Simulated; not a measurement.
# LaAgS2 (I-III-VI2 or I-V-VI2 ordering on rocksalt lattice): from bands to localised orbitals, part 2 of 3

Where do the localised orbitals of LaAgS2 (I-III-VI2 or I-V-VI2 ordering on rocksalt lattice) sit, how far are they spread, and how do the settings change that? The runs, in order: PBE, anion s p, 4×4×4; PBE, anion s p, 6×6×6; PBE, anion p, 4×4×4; PBE, metal d and anion p, 4×4×4; PBE, metal d, 4×4×4; r2SCAN, anion s p, 4×4×4; r2SCAN, metal d, 4×4×4; r2SCAN, anion p, 4×4×4; HSE06, anion s p, 4×4×4; HSE06, metal d and anion p, 4×4×4 (level, trial orbitals, Wannier mesh).

Plane waves, PAW; no spin-orbit coupling unless a run is so named. The steps go on from the part before.

## Step 6: PBE, metal d, 4×4×4

File input.yaml:

```yaml
crystal:
  lattice:
    - [2.1300357292, 1.2297767016, 5.9292429264]
    - [-2.1300357292, 1.2297767016, 5.9292429264]
    - [0.0, -2.4595534033, 5.9292429264]
  atoms:
    - { symbol: Ag, position: [1.0, 0.0, 0.0] }
    - { symbol: La, position: [0.5, 0.5, 0.5] }
    - { symbol: S, position: [0.2517964127, 0.2517964127, 0.2517964127] }
    - { symbol: S, position: [0.7482035873, 0.7482035873, 0.7482035873] }
kpoints:
  mp_grid: { grid: [6, 6, 6] }
  band_path:
    path:
      - [[0.0, 0.0, 0.0], [0.5, 0.5, 0.5], [0.8046544145119, 0.1953455854881, 0.5]]
      - [[0.5, -0.1953455854881, 0.1953455854881], [0.5, 2.721880811158e-17, -1.128786088025e-16], [0.0, 0.0, 0.0], [0.347672792744, -0.347672792744, -8.199842015522e-18]]
      - [[0.652327207256, 5.925092677109e-17, 0.347672792744], [0.5, 2.548912331866e-17, 0.5], [0.0, 0.0, 0.0]]
    npoints: 10
hamiltonian:
  xc: pbe
scf:
  occupations: { method: fixed }
  n_extra_bands: 6
output:
  forces: false
  stress: false
  eigenvalues: true
  wannier:
    kmesh: [4, 4, 4]
    projections: [{ species: Ag, l: d, shell: 4 }, { species: La, l: d, shell: 5 }]
    minimise: true
    write_hr: true
    conv_tol: 1.0e-08
    max_iter: 3000
```

Command:

```console
$ dft run input.yaml --threads 4 --pin off --max-ram 3686MiB --backend cpu --events-out ev --progress --plain --runs-dir out
```

The log of the run:

```text
Warning: RAYON_NUM_THREADS=4 ignored (pool sized by the plan → 4); use --threads N
basis.fft_grid_basis auto: the FFT boxes are laid along the combinations [[1, 0, -1], [0, 1, -1], [0, 0, 1]] of the cell's own vectors, 4.260, 4.260 and 6.419 Å long. The dense box has 30×30×45 points. Along the cell's own vectors, as sized, it would have 45×45×45, 2.25 times as many. Of the 12 symmetry operations that the crystal satisfies within crystal.symmetry.tolerance (time reversal apart; of a slab, those that keep its plane) the dense box along the cell's own vectors carries 12, and the one as laid loses 8 of those. basis.fft_grid_basis: typed keeps the cell's own vectors: state it where this run's energies or levels are differenced outside the engine with another run's, or held beside a run that keeps those vectors.
La: projections on atomic orbitals take those of the free atom [Kr 4d10] 4f0 5s2 5p6 5d1 6s2, of charge +0.00 (hamiltonian.pseudopotentials.projection_atoms); the dataset's partial waves leave at most 1.9e-5 of an orbital's norm unspanned inside its sphere
scf.n_extra_bands = 6 over 21 filled bands (N_el = 42.0): the run solves 27 bands
Engine: dft, aarch64-unknown-linux-gnu
Pseudopotentials: kind: paw
Pseudopotential: Ag, paw, valence charge 19, recommended cutoff 420 eV (normal), Ag.paw
Pseudopotential: La, paw, valence charge 11, recommended cutoff 420 eV (normal), La.paw
Pseudopotential: S, paw, valence charge 6, recommended cutoff 420 eV (normal), S.paw
Functional definition: PBE
  parameter kappa = 0.804
  parameter beta = 0.06672455060314922
  exchange = pbe_x(kappa = kappa, mu = beta*pi^2/3)
  correlation = pbe_c(beta = beta)
Crystal: 4 atoms, lattice volume = 93.189 Å³
Basis set: ecut = 420 eV, 1813 PW (Γ), FFT grids on a1−a3, a2−a3, a3
Bands: 27, of which v1, the nominal top of the filled ones, is band 21 counted from 1 (20 counted from 0)
Symmetry: 12 space group operations
Space group: R-3m (ITA 166), of the structure as read, at distance tolerance 4.5e-5 Å
k-points: 32 of 216
Non-local potential: Ag, projectors of the file, l = 0: 3, l = 1: 2, l = 2: 2, l = 3: 1
Non-local potential: La, projectors of the file, l = 0: 3, l = 1: 2, l = 2: 2, l = 3: 3
Non-local potential: S, projectors of the file, l = 0: 2, l = 1: 2, l = 2: 2
PAW form: soft (Blöchl's): semilocal exchange-correlation on the pseudo side does not see the compensation charge
PAW one-centre angular grid: Ag, 590 points (default); XC on 64 Gauss nodes
PAW one-centre angular grid: La, 590 points (default); XC on 64 Gauss nodes
PAW one-centre angular grid: S, 110 points (default); XC on 64 Gauss nodes
Initial density: superposition of atomic densities (neutral atoms: chi_scale 0, normalization atom), corrected by the library's trained network
Initial wavefunctions: pseudopotential atomic-orbital guess
Functional: x = pbe(κ = 0.804, μ = 0.2195149727645171), c = pbe(β = 0.06672455060314922)
SCF iter   1: F=—  HF=-15650.116724 eV  |F-HF|=—  |Δ(HF+E_count)|=         —  Δρ=1.68e-3  dr2=1.89e-3  ethr=1.77e-3  ⟨swp⟩=4.5  Hψ=2723  notcnv=0  defer=77
preconditioner: auto → Resta (q_TF=auto, 2.389 Å⁻¹)  ε∞=7.0  [insulator: Δε(μ)=2.348 eV  Ē_g=8.885 eV  n_scr=22 (ndim 8)  ℏωp=21.8 eV  f_vac=0.000  ε∞_Penn≈7.0]
SCF iter   2: F=—  HF=-15650.117989 eV  |F-HF|=—  |Δ(HF+E_count)|=   1.27e-3  Δρ=8.60e-4  dr2=4.93e-4  ethr=4.49e-6  ⟨swp⟩=2.4  Hψ=1870  notcnv=0  defer=127
SCF iter   3: F=—  HF=-15650.118082 eV  |F-HF|=—  |Δ(HF+E_count)|=   9.34e-5  Δρ=2.50e-4  dr2=6.98e-5  ethr=1.17e-6  ⟨swp⟩=2.1  Hψ=1230  notcnv=0  defer=114
SCF iter   4: F=—  HF=-15650.118078 eV  |F-HF|=—  |Δ(HF+E_count)|=   3.87e-6  Δρ=7.78e-5  dr2=7.01e-6  ethr=1.66e-7  ⟨swp⟩=2.0  Hψ=1207  notcnv=0  defer=62
SCF iter   5: F=—  HF=-15650.118081 eV  |F-HF|=—  |Δ(HF+E_count)|=   2.13e-6  Δρ=3.23e-5  dr2=1.44e-6  ethr=1.67e-8  ⟨swp⟩=2.1  Hψ=1429  notcnv=0  defer=67
SCF iter   6: F=-15650.118081 eV  HF=-15650.118081 eV  |F-HF|=4.58e-8  |Δ(HF+E_count)|=   5.71e-8  Δρ=1.09e-5  dr2=9.70e-8  ethr=2.38e-10  ⟨swp⟩=7.9  Hψ=3664  notcnv=0
SCF 1 converged in 6 iterations: F = -15650.118081 eV  dr2 = 9.70e-8
NSCF: frozen V_eff on 73 k-points
NSCF: frozen V_eff on 16 k-points
the Wannier pass solved 16 of the 64 points of its mesh, and has the states at the others by symmetry: states obtained by the crystal's operations at points that were solved too leave a residual of 5.82e-13 eV (read by the count's bands and the next), within 8.33e-6 eV
NSCF: frozen V_eff on 16 k-points
the Wannier pass solved 16 of the 64 points of its mesh, and has the states at the others by symmetry: states obtained by the crystal's operations at points that were solved too leave a residual of 3.78e-13 eV (read by the count's bands and the next), within 8.33e-6 eV
NSCF: frozen V_eff on 16 k-points
the Wannier pass solved 16 of the 64 points of its mesh, and has the states at the others by symmetry: states obtained by the crystal's operations at points that were solved too leave a residual of 3.59e-13 eV (read by the count's bands and the next), within 8.33e-6 eV
SCF converged after 6 iterations
Free energy (F): -15650.118081 eV
Harris-Foulkes:  -15650.118081 eV  (|F-HF|=4.58e-8)
Internal energy: -15650.118081 eV  (E = F + TS)
E sigma→0 (E₀):  -15650.118081 eV
Fermi energy:    9.113471 eV
--- Per-component energies (eV) ---
  E_band       = -369.640270
  E_kinetic    = 932.778481
  E_local      = -3871.621162  (includes V_loc(G=0)·N_el)
  E_nonlocal   = 236.730105
  E_hartree    = 1689.293350
  E_xc         = -517.642627
  E_vxc        = -556.181092  (∫ρ·V_xc dr)
  E_paw        = -10522.569853  (= ΣΔE_a)
  E_vpaw       = -489.938609  (= ΣTr[D̂ρ^β])
  E_aug_tail   = 0.000313  (compensation charges beyond the density's cutoff)
  E_ewald      = -3597.086688
  E_smearing   = -0.000000  (= −TS)
  E_closure    = -0.000000  (closes the sum)
  Σ components = -15650.118081   (vs F -15650.118081, Δ=0.00e0)
--- Band table (eV; the first three rows and the last of 32) ---
  k-point 0: bands = ["-81.0312", "-44.5717", "-44.5318", "-44.5318", "-22.4523", "-6.5596", "-6.0511", "-6.0511", "-2.7891", "-1.4381", "4.9583", "5.3782", "5.3782", "6.4134", "6.4134", "6.9203", "7.8973", "7.8973", "8.1112", "8.1112", "8.6098", "11.5489", "12.0477", "12.3225", "12.3225", "12.3288", "12.3288"]
  k-point 1: bands = ["-81.0312", "-44.5717", "-44.5319", "-44.5318", "-22.4432", "-6.5002", "-6.2627", "-6.0804", "-2.5102", "-1.6227", "5.2182", "5.4898", "5.6841", "6.2383", "6.3678", "6.7329", "7.2140", "7.5896", "7.8499", "8.4192", "8.9752", "11.6752", "12.0880", "12.1555", "12.3272", "12.3928", "12.4125"]
  k-point 2: bands = ["-81.0312", "-44.5717", "-44.5322", "-44.5319", "-22.4248", "-6.6329", "-6.3530", "-6.1379", "-2.2691", "-1.6919", "5.6066", "5.6680", "5.7184", "6.1707", "6.3581", "6.5779", "7.0098", "7.1101", "7.5016", "8.6268", "8.8426", "11.6754", "11.9620", "12.1647", "12.3857", "12.4035", "12.4078"]
  k-point 31: bands = ["-81.0312", "-44.5717", "-44.5318", "-44.5318", "-22.4521", "-6.6088", "-6.0521", "-6.0521", "-2.3255", "-1.9055", "5.6640", "5.6640", "5.8099", "6.4549", "6.4549", "6.7941", "6.7941", "6.9718", "7.0625", "9.0773", "9.0773", "11.9430", "12.0620", "12.0620", "12.1318", "12.3647", "12.3647"]
Wannier search: line search 1 of at most 3000: gauge-dependent spread (as the search counts it) 2.0293814 Å², largest recent change 1.7e-1 Å² and fall left 3.1e-4 Å² against conv_tol 1.0e-8 Å², 0 stops escaped
WARN: <dir> a band of the set crosses the run's gap, since the projections lie in filled bands at some points and in empty ones at others. For the bands on one side, type output.wannier.disentanglement.window
```

It took 11 s on 4 threads of Arm Neoverse N1, shared host; peak memory 0.48 GiB.

wannier.win, as written (k points left out):

```
! dft wannier90 interface
! projections by site (counted from 0) and shell: 0 4D, 1 5D
! states of the run's bands (counted from 1): combinations of 11-35
! their least projectability: 0.3731
num_bands = 10
num_wann  = 10
num_iter  = 2000
conv_tol = 1e-8
conv_window = 5
guiding_centres = true
ws_search_size = 3 2 2
write_hr = true

begin unit_cell_cart
Ang
  2.1300357291967025  1.2297767016185701  5.9292429264034565
  -2.1300357291967025  1.2297767016185701  5.9292429264034565
  0.0  -2.459553403287141  5.929242926393086
end unit_cell_cart

begin atoms_frac
Ag  1.0  0.0  0.0
La  0.5  0.5  0.5
S  0.2517964127  0.2517964127  0.2517964127
S  0.7482035873  0.7482035873  0.7482035873
end atoms_frac

mp_grid = 4 4 4
```

wannier.win names the bands that the functions span: combinations of 11-35 (counted from 1; 21 are filled). Combinations are drawn from entangled bands, so such a model needn't follow any one band.

The head of wannier.spreads.toml:

```toml
omega_i_ang2 = 34.40554202901953
omega_d_ang2 = 0.0000000000000000002308236501006963
omega_od_ang2 = 1.8774596592430428
omega_total_ang2 = 36.28300168826257
least_projectability = 0.37314983935805485
b_vectors_match_mmn = true
n_iter = 67
converged = true
rejected_fitted_steps = 1
```

The functions (centres in Å, on-site energies from the top of the filled bands):

```tsv
n	x	y	z	spread (Å²)	on-site (eV)	nearest atoms	distance (Å)
1	2.130	1.230	5.929	1.324	-2.768	Ag1	0.00
2	2.130	1.230	5.929	1.323	-2.768	Ag1	0.00
3	2.130	1.230	5.929	1.829	-3.000	Ag1	0.00
4	2.130	1.230	5.929	1.317	-2.757	Ag1	0.00
5	2.130	1.230	5.929	1.829	-3.001	Ag1	0.00
6	0.000	0.000	8.894	6.101	0.933	La2	0.00
7	0.000	0.000	8.894	6.100	0.931	La2	0.00
8	0.000	0.000	8.894	6.101	0.933	La2	0.00
9	0.000	0.000	8.894	5.180	1.590	La2	0.00
10	0.000	0.000	8.894	5.180	1.590	La2	0.00
```

The largest hoppings ⟨m, 0|H|n, R⟩, one of each Hermitian pair (signs follow the phases of the functions):

```tsv
m	n	R	distance (Å)	t (eV)
10	10	1 -1 0	4.26	0.817
9	9	1 0 -1	4.26	0.766
10	9	0 1 -1	4.26	-0.672
9	10	0 1 -1	4.26	-0.672
6	6	0 1 -1	4.26	-0.611
8	8	0 1 -1	4.26	-0.611
7	7	1 0 -1	4.26	-0.610
7	7	1 -1 0	4.26	-0.610
8	8	1 0 -1	4.26	-0.609
6	6	1 -1 0	4.26	-0.609
9	9	1 -1 0	4.26	-0.402
8	10	1 0 -1	4.26	0.390
10	8	1 0 -1	4.26	0.390
9	6	1 -1 0	4.26	0.388
```

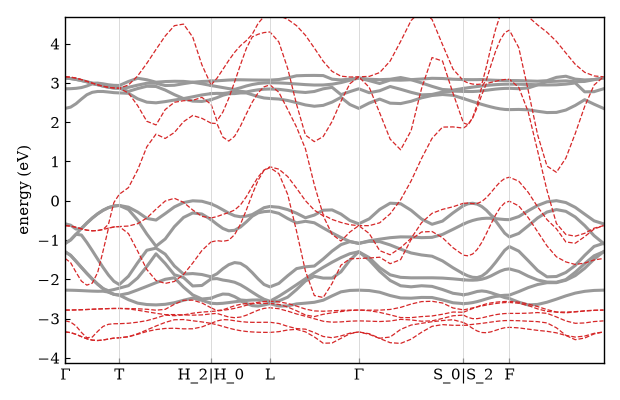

Computed bands near the gap (grey) and the bands interpolated from the model (red, dashed), from the top of the filled bands. Only the window of the computed bands is shown.

Along the path each interpolated band stays within 0.48, 0.48, 0.42, 0.18, 0.24, 0.99, 1.08, 1.54, 1.18, 1.78 eV of the nearest computed level, from the lowest band up.

Misses of an eV or more mean that the model does not follow those bands.

## Step 7: r2SCAN, anion s p, 4×4×4

Edit input.yaml of step 6 so:

```diff
@@ -19,3 +19,3 @@
 hamiltonian:
-  xc: pbe
+  xc: r2scan
 scf:
@@ -29,3 +29,3 @@
     kmesh: [4, 4, 4]
-    projections: [{ species: Ag, l: d, shell: 4 }, { species: La, l: d, shell: 5 }]
+    projections: [{ species: S, l: s, shell: 3 }, { species: S, l: p, shell: 3 }]
     minimise: true
```

Command:

```console
$ dft run input.yaml --threads 4 --pin off --max-ram 3686MiB --backend cpu --events-out ev --progress --plain --runs-dir out
```

The log of the run, cut to the lines that bear on the results:

```text
Warning: RAYON_NUM_THREADS=4 ignored (pool sized by the plan → 4); use --threads N
[...]
La: projections on atomic orbitals take those of the free atom [Kr 4d10] 4f0 5s2 5p6 5d1 6s2, of charge +0.00 (hamiltonian.pseudopotentials.projection_atoms); the dataset's partial waves leave at most 1.9e-5 of an orbital's norm unspanned inside its sphere
scf.n_extra_bands = 6 over 21 filled bands (N_el = 42.0): the run solves 27 bands
[...]
[... 1 set-up line as earlier in the session ...]
[...]
SCF converged after 7 iterations
Free energy (F): -15686.481034 eV
[...]
E sigma→0 (E₀):  -15686.481034 eV
Fermi energy:    8.936164 eV
[...]
--- Band table (eV; the first three rows and the last of 32) ---
[... band rows left out ...]
[...]
Wannier search: line search 1 of at most 3000: gauge-dependent spread (as the search counts it) 3.9601130 Å², largest recent change 1.6e-1 Å² and fall left 2.0e-3 Å² against conv_tol 1.0e-8 Å², 0 stops escaped
```

Wall time 13 s (4 threads of Arm Neoverse N1, shared host); peak memory 0.68 GiB.

wannier.win names the bands that the functions span: 9-10, combinations of 11-21 (counted from 1; 21 are filled). Combinations are drawn from entangled bands, so such a model needn't follow any one band.

The head of wannier.spreads.toml:

```toml
omega_i_ang2 = 21.626742374357974
omega_d_ang2 = 0.03544792941551312
omega_od_ang2 = 1.9605378791831165
omega_total_ang2 = 23.622728182956603
least_projectability = 0.6881014797974552
b_vectors_match_mmn = true
n_iter = 33
converged = true
rejected_fitted_steps = 1
```

The functions (centres in Å, on-site energies from the top of the filled bands):

```tsv
n	x	y	z	spread (Å²)	on-site (eV)	nearest atoms	distance (Å)
1	0.000	0.000	3.906	3.186	-4.826	S3	0.57
2	0.000	0.000	13.882	3.186	-4.826	S4	0.57
3	0.000	-0.558	4.623	2.875	-4.163	S3	0.58
4	-0.483	0.279	4.623	2.875	-4.163	S3	0.58
5	0.483	0.279	4.623	2.875	-4.163	S3	0.58
6	0.000	0.558	13.165	2.875	-4.163	S4	0.58
7	0.483	-0.279	13.165	2.875	-4.163	S4	0.58
8	-0.483	-0.279	13.165	2.875	-4.163	S4	0.58
```

Along the path each interpolated band stays within 0.01, 0.01, 0.38, 0.42, 0.42, 0.19, 0.39, 0.19 eV of the nearest computed level, from the lowest band up.

## Step 8: r2SCAN, metal d, 4×4×4

Edit input.yaml of step 7 so:

```diff
@@ -29,3 +29,3 @@
     kmesh: [4, 4, 4]
-    projections: [{ species: S, l: s, shell: 3 }, { species: S, l: p, shell: 3 }]
+    projections: [{ species: Ag, l: d, shell: 4 }, { species: La, l: d, shell: 5 }]
     minimise: true
@@ -34 +34,5 @@
     max_iter: 3000
+  write_density: true
+  write_potential: true
+  elf: true
+  volumetric_format: npy
```

Command:

```console
$ dft run input.yaml --threads 4 --pin off --max-ram 3686MiB --backend cpu --events-out ev --progress --plain --runs-dir out
```

The log of the run, cut to the lines that bear on the results:

```text
Warning: RAYON_NUM_THREADS=4 ignored (pool sized by the plan → 4); use --threads N
[...]
La: projections on atomic orbitals take those of the free atom [Kr 4d10] 4f0 5s2 5p6 5d1 6s2, of charge +0.00 (hamiltonian.pseudopotentials.projection_atoms); the dataset's partial waves leave at most 1.9e-5 of an orbital's norm unspanned inside its sphere
scf.n_extra_bands = 6 over 21 filled bands (N_el = 42.0): the run solves 27 bands
[...]
[... 1 set-up line as earlier in the session ...]
Pseudopotential: Ag, paw, valence charge 19, recommended cutoff 500 eV (meta_gga), Ag.paw
[...]
SCF converged after 7 iterations
Free energy (F): -15686.481034 eV
[...]
E sigma→0 (E₀):  -15686.481034 eV
Fermi energy:    8.936168 eV
[...]
--- Band table (eV; the first three rows and the last of 32) ---
[... band rows left out ...]
[...]
Wannier search: line search 1 of at most 3000: gauge-dependent spread (as the search counts it) 2.0106119 Å², largest recent change 1.6e-1 Å² and fall left 3.1e-4 Å² against conv_tol 1.0e-8 Å², 0 stops escaped
WARN: <dir> a band of the set crosses the run's gap, since the projections lie in filled bands at some points and in empty ones at others. For the bands on one side, type output.wannier.disentanglement.window
```

Wall time 22 s (4 threads of Arm Neoverse N1, shared host); peak memory 0.69 GiB.

wannier.win names the bands that the functions span: combinations of 11-35 (counted from 1; 21 are filled). Combinations are drawn from entangled bands, so such a model needn't follow any one band.

The head of wannier.spreads.toml:

```toml
omega_i_ang2 = 34.14378394470924
omega_d_ang2 = 0.00000000000000000020136244958096573
omega_od_ang2 = 1.875330452385657
omega_total_ang2 = 36.019114397094896
least_projectability = 0.3685175111771507
b_vectors_match_mmn = true
n_iter = 51
converged = true
rejected_fitted_steps = 1
```

The functions (centres in Å, on-site energies from the top of the filled bands):

```tsv
n	x	y	z	spread (Å²)	on-site (eV)	nearest atoms	distance (Å)
1	2.130	1.230	5.929	1.313	-2.818	Ag1	0.00
2	2.130	1.230	5.929	1.832	-3.067	Ag1	0.00
3	2.130	1.230	5.929	1.833	-3.066	Ag1	0.00
4	2.130	1.230	5.929	1.315	-2.806	Ag1	0.00
5	2.130	1.230	5.929	1.313	-2.818	Ag1	0.00
6	0.000	0.000	8.894	6.132	1.088	La2	0.00
7	0.000	0.000	8.894	6.132	1.087	La2	0.00
8	0.000	0.000	8.894	6.136	1.098	La2	0.00
9	0.000	0.000	8.894	5.009	1.878	La2	0.00
10	0.000	0.000	8.894	5.005	1.871	La2	0.00
```

Along the path each interpolated band stays within 0.52, 0.52, 0.45, 0.19, 0.26, 1.25, 1.42, 1.75, 1.22, 1.66 eV of the nearest computed level, from the lowest band up.

Misses of an eV or more mean that the model does not follow those bands.

## Step 9: r2SCAN, anion p, 4×4×4

Edit input.yaml of step 8 so:

```diff
@@ -29,3 +29,3 @@
     kmesh: [4, 4, 4]
-    projections: [{ species: Ag, l: d, shell: 4 }, { species: La, l: d, shell: 5 }]
+    projections: [{ species: S, l: p, shell: 3 }]
     minimise: true
@@ -34,5 +34 @@
     max_iter: 3000
-  write_density: true
-  write_potential: true
-  elf: true
-  volumetric_format: npy
```

Command:

```console
$ dft run input.yaml --threads 4 --pin off --max-ram 3686MiB --backend cpu --events-out ev --progress --plain --runs-dir out
```

The log of the run, cut to the lines that bear on the results:

```text
Warning: RAYON_NUM_THREADS=4 ignored (pool sized by the plan → 4); use --threads N
[...]
La: projections on atomic orbitals take those of the free atom [Kr 4d10] 4f0 5s2 5p6 5d1 6s2, of charge +0.00 (hamiltonian.pseudopotentials.projection_atoms); the dataset's partial waves leave at most 1.9e-5 of an orbital's norm unspanned inside its sphere
scf.n_extra_bands = 6 over 21 filled bands (N_el = 42.0): the run solves 27 bands
[...]
[... 1 set-up line as earlier in the session ...]
[...]
SCF converged after 7 iterations
Free energy (F): -15686.481034 eV
[...]
E sigma→0 (E₀):  -15686.481034 eV
Fermi energy:    8.936164 eV
[...]
--- Band table (eV; the first three rows and the last of 32) ---
[... band rows left out ...]
[...]
Wannier search: line search 1 of at most 3000: gauge-dependent spread (as the search counts it) 0.6177002 Å², largest recent change 6.5e-2 Å² and fall left 4.9e-4 Å² against conv_tol 1.0e-8 Å², 0 stops escaped
```

Wall time 13 s (4 threads of Arm Neoverse N1, shared host); peak memory 0.68 GiB.

wannier.win names the bands that the functions span: combinations of 11-21 (counted from 1; 21 are filled). Combinations are drawn from entangled bands, so such a model needn't follow any one band.

The head of wannier.spreads.toml:

```toml
omega_i_ang2 = 21.73698203302841
omega_d_ang2 = 0.061031285272980046
omega_od_ang2 = 0.4432124812644116
omega_total_ang2 = 22.241225799565804
least_projectability = 0.7106348485288305
b_vectors_match_mmn = true
n_iter = 22
converged = true
rejected_fitted_steps = 0
```

The functions (centres in Å, on-site energies from the top of the filled bands):

```tsv
n	x	y	z	spread (Å²)	on-site (eV)	nearest atoms	distance (Å)
1	0.104	0.060	4.462	3.707	-1.897	S3	0.12
2	-0.104	0.060	4.462	3.707	-1.897	S3	0.12
3	0.000	-0.120	4.462	3.707	-1.897	S3	0.12
4	-0.104	-0.060	13.326	3.707	-1.897	S4	0.12
5	0.104	-0.060	13.326	3.707	-1.897	S4	0.12
6	0.000	0.120	13.326	3.707	-1.897	S4	0.12
```

Along the path each interpolated band stays within 0.35, 0.42, 0.42, 0.21, 0.44, 0.20 eV of the nearest computed level, from the lowest band up.

(Continued in part 3 of 3.)
